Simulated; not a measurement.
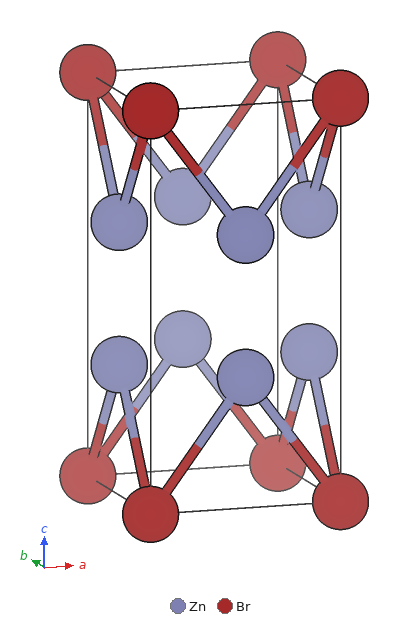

Figure: ball-and-stick view slightly off an axis. The box is the conventional unit cell; atoms on or close to its faces, edges and corners are drawn wherever they repeat. Cell: a = 3.71 Å, b = 3.71 Å, c = 7.64 Å, α = 90.00°, β = 90.00°, γ = 90.00°.

The initial geometry was a structure type filled with these elements by a generator (whether the compound takes this form wasn't checked). Earlier steps of the study may have refined or changed the cell and positions. An electronic-structure calculation with the program was run on it.

### What structure is drawn here?

The material is Zn4Br. The atoms follow space group P4/mmm (No. 123); the Bravais lattice is primitive tetragonal. Counting shared atoms by their share gives 4 Zn, 1 Br, or 5 atoms.

All computed values are from DFT PBE, scalar-relativistic, plane waves, PAW. Settings: a cutoff energy of 420 eV, a 10×10×6 grid in reciprocal space, Gaussian smearing of 0.1 eV, no spin polarisation.

### How large a gap does the method give, if there is one?

A metal: bands cross the Fermi level.

### What Bader charges do the atoms carry?

Zn +0.14 e; Br -0.54 e.

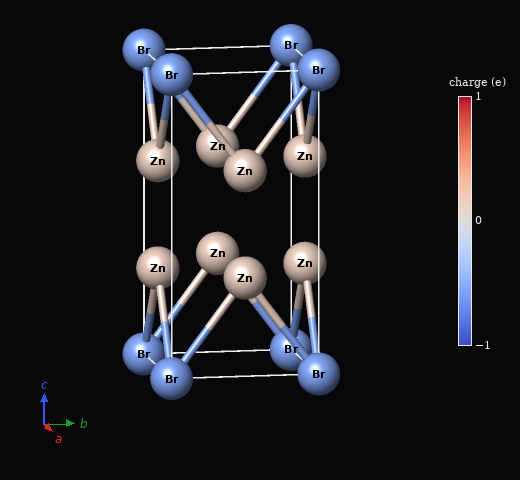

The atoms coloured by those charges. The run's cell of 5 atoms is drawn.

### Are forces and stress small enough to call this relaxed?

Yes. All forces vanish to within 0.01 eV/Å. The pressure is 0.0 GPa, close to zero.

Run time: the PBE single point behind this (5 atoms in its input) took 70 s of wall time on one thread of AMD EPYC 7R43 (Zen 3), with a peak memory of 0.66 GiB. The command was `dft run input.yaml --threads 1 --pin off --max-ram 2048MiB --backend cpu --events-out ev --progress --plain --runs-dir out`. The host was shared with other jobs. The program was a development build.
